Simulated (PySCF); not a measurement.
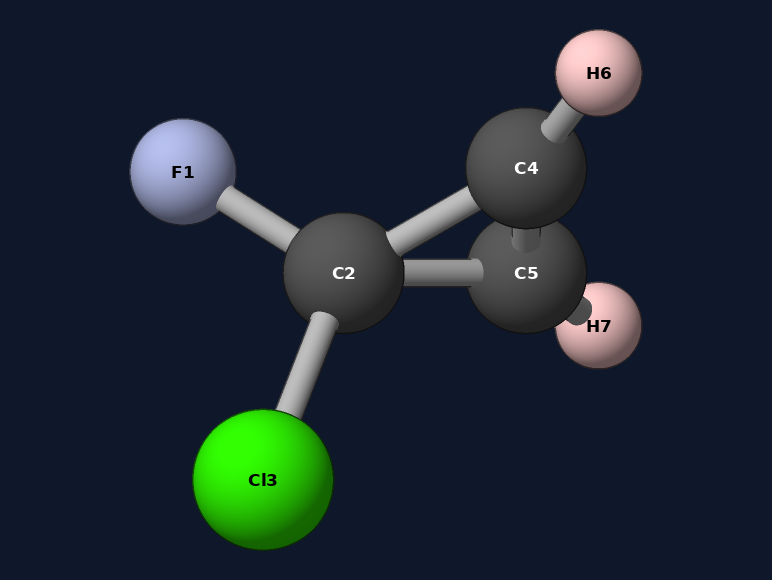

The questions are on ESP-fitted charges. Computed geometry: GFN2-xTB optimisation. No frequency run is at hand to confirm it as a minimum. Method: PBE0/pcSseg-1, gas phase (PySCF 2.14.0).

Give the ESP-fitted charges atom by atom.

| atom | value (e) |
| --- | --- |
| F1 | −0.17 |
| C2 | 0.22 |
| Cl3 | −0.14 |
| C4 | −0.17 |
| C5 | −0.17 |
| H6 | 0.22 |
| H7 | 0.22 |

Run time: the PBE0/pcSseg-1 NMR shielding run behind this (7 atoms in its input) took 5.6 s (wall time) on one thread (processor not recorded).
